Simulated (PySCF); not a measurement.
## NMR shielding calculation, with input and output: C6H10Se

The run: NMR shielding calculation of C6H10Se. Method and program: GIAO PBE0/3-21G NMR shielding, non-relativistic, gas phase (PySCF 2.14.0).

The geometry comes from this level: GFN2-xTB. Figures and captions count atoms from 1; the log counts them from 0 in places.

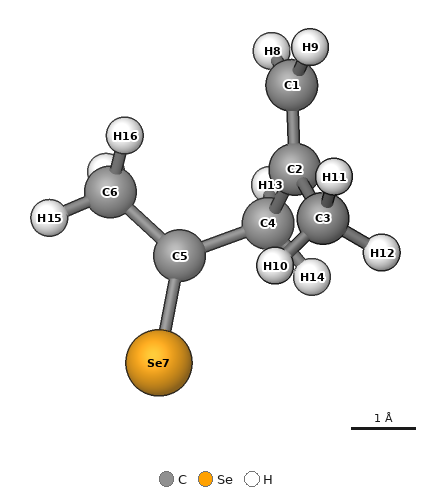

*The structure (ball-and-stick view, seen at a tilt; atoms are numbered from 1 in the order of the input).*

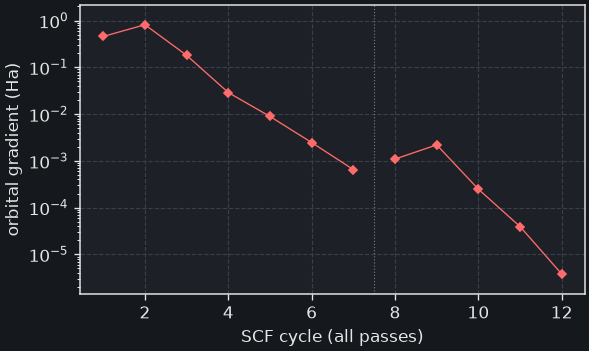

*Convergence of the self-consistent field: orbital gradient against the SCF cycle. The dotted line marks the change from a coarse to the final integration grid.*

The first 7 cycles use a coarse grid, the final grid takes over at cycle 8, and the field converges after 12 cycles in all.

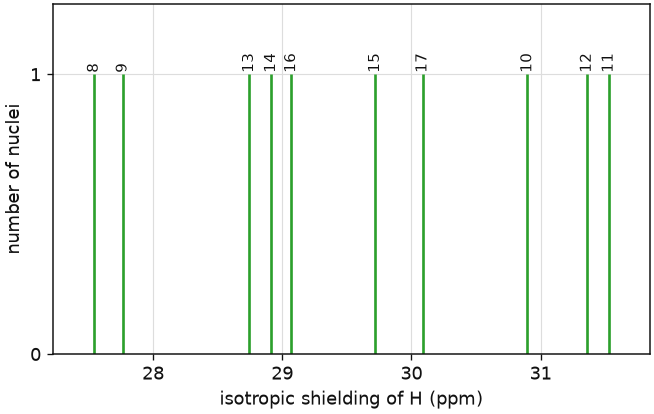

*Isotropic shieldings of the hydrogen nuclei in this fixed geometry, labelled by atom number; shielding grows to the right, so chemical shift grows to the left.*

The least shielded is H8 (27.5 ppm), the most shielded H11 (31.5 ppm).

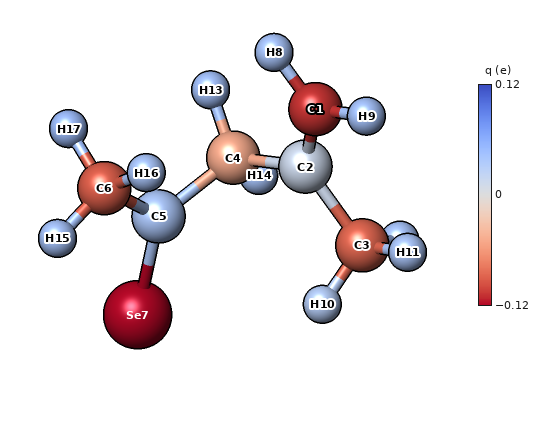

*Hirshfeld charges, as the colour of each atom (ball-and-stick view, seen at a tilt; atoms are numbered from 1 in the order of the input).*

By element: C −0.11 to +0.04, Se −0.12 and H +0.03 to +0.05 e.

These pictures come from the run below.

### Input file
```
{"job": {"kind": "nmr", "xc": "PBE0", "basis": "3-21G", "pop": true}, "charge": 0, "multiplicity": 1}
C     -0.919530    -1.267591    -0.903499
C     -0.895507    -0.117598    -0.250232
C     -1.944360     0.292158     0.732183
C      0.229719     0.880013    -0.431141
C      1.205716     0.749982     0.695356
C      2.076011    -0.453601     0.667166
Se     1.292704     1.945582     1.996965
H     -0.157155    -1.544235    -1.612771
H     -1.714642    -1.979912    -0.762437
H     -1.485192     0.572392     1.680529
H     -2.655092    -0.510838     0.906645
H     -2.484423     1.162469     0.359746
H      0.739412     0.680484    -1.376600
H     -0.183754     1.889948    -0.448282
H      2.653910    -0.547877     1.582763
H      1.469201    -1.348485     0.523580
H      2.765984    -0.390862    -0.176602
```

The first line tells a small driver script what to run in PySCF; the rest is the geometry in Å.

Launched with:
```bash
OMP_NUM_THREADS=1 python <driver script> task.json out
```

### Log
```
coarse grid: 63136 points
cycle   1  E = -2622.8871974585  dE = -1.621e+00  |g| = 4.574e-01  |ddm| = 4.051e+00
cycle   2  E = -2622.7523426843  dE =  1.349e-01  |g| = 8.152e-01  |ddm| = 1.668e+00
cycle   3  E = -2622.9460414569  dE = -1.937e-01  |g| = 1.806e-01  |ddm| = 1.252e+00
cycle   4  E = -2622.9551884672  dE = -9.147e-03  |g| = 2.886e-02  |ddm| = 2.652e-01
cycle   5  E = -2622.9554132640  dE = -2.248e-04  |g| = 8.898e-03  |ddm| = 5.604e-02
cycle   6  E = -2622.9554358365  dE = -2.257e-05  |g| = 2.465e-03  |ddm| = 1.383e-02
cycle   7  E = -2622.9554372838  dE = -1.447e-06  |g| = 6.509e-04  |ddm| = 3.015e-03
final grid: 134048 points
cycle   8  E = -2622.9554123390  dE =  1.573e-07  |g| = 1.092e-03  |ddm| = 2.850e-03
cycle   9  E = -2622.9554112244  dE =  1.115e-06  |g| = 2.196e-03  |ddm| = 4.390e-03
cycle  10  E = -2622.9554127010  dE = -1.477e-06  |g| = 2.475e-04  |ddm| = 3.011e-03
cycle  11  E = -2622.9554127174  dE = -1.635e-08  |g| = 3.927e-05  |ddm| = 3.154e-04
cycle  12  E = -2622.9554127178  dE = -4.893e-10  |g| = 3.793e-06  |ddm| = 5.971e-05
converged SCF energy = -2622.9554127178

GIAO shielding tensors (ppm)
atom      isotropic    diamagn.    paramagn.     s11        s22        s33       span
  0 C      102.820     254.177    -151.357     20.046    120.242    168.171    148.125
  1 C       79.407     247.015    -167.608    -17.574     76.681    179.113    196.687
  2 C      186.875     246.248     -59.373    171.323    183.018    206.283     34.960
  3 C      146.807     244.303     -97.497    120.043    152.233    168.144     48.101
  4 C      -50.007     254.816    -304.824   -227.798    -99.832    177.608    405.406
  5 C      168.923     248.790     -79.866    144.855    159.233    202.682     57.827
  6 Se    -162.471    2977.848   -3140.319  -2640.875    300.228   1853.235   4494.109
  7 H       27.542      31.497      -3.955     24.270     27.027     31.328      7.058
  8 H       27.765      31.398      -3.634     25.280     26.529     31.485      6.205
  9 H       30.897      28.830       2.067     25.204     32.682     34.806      9.602
 10 H       31.527      30.783       0.744     27.037     29.907     37.637     10.600
 11 H       31.358      30.060       1.297     27.571     29.014     37.488      9.917
 12 H       28.743      32.110      -3.367     26.915     27.791     31.523      4.609
 13 H       28.913      32.857      -3.944     26.756     28.912     31.071      4.315
 14 H       29.718      31.972      -2.254     25.769     29.793     33.593      7.824
 15 H       29.069      28.509       0.559     24.114     31.288     31.804      7.690
 16 H       30.085      30.516      -0.431     26.723     28.554     34.979      8.257
```

### Summary

| quantity | value |
| --- | --- |
| outcome | converged |
| total energy | −2622.955413 hartree |
| HOMO | −5.67 eV |
| LUMO | −1.91 eV |
| dipole moment | 2.37 D |
| isotropic shielding, C | −50.0 to 186.9 ppm |
| isotropic shielding, Se | −162.5 ppm |
| isotropic shielding, H | 27.5 to 31.5 ppm |
| hardware | 1 CPU thread, shared host |
| wall time | 13 s |
| peak memory | 0.6 GiB |

### Remarks

Settings chosen away from the usual ones: PBE0/3-21G. Spin–orbit coupling is left out, which matters for the heavy atoms.

Hardware used: one thread of Arm Neoverse V2. The machine was shared with other jobs.
